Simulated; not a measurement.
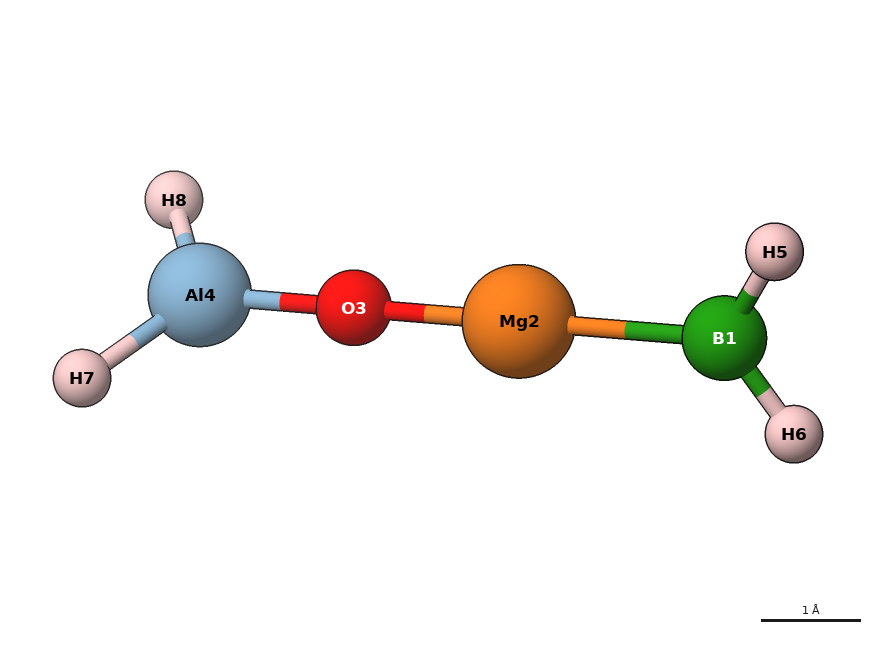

Orthographic view with a scale bar. The geometry was computed by an optimisation with PBE-D4/def2-SVP. No frequency run is at hand to confirm it as a minimum.

Give an XYZ file in the frame of the picture: x to the right, y up, z towards the viewer, origin at the mean of the atomic positions.

```xyz
8
AlBH4MgO
B    2.77  -0.23   1.15
Mg   0.68  -0.06   0.28
O   -1.01   0.08  -0.42
Al  -2.58   0.21  -1.07
H    3.28   0.65   1.83
H    3.48  -1.21   0.99
H   -3.78  -0.64  -0.43
H   -2.84   1.18  -2.32
```

Cost: the run behind this (8 atoms in its input) took 4.4 s on 2 threads of AMD EPYC 9R45. The host was shared, and the program was a development build.
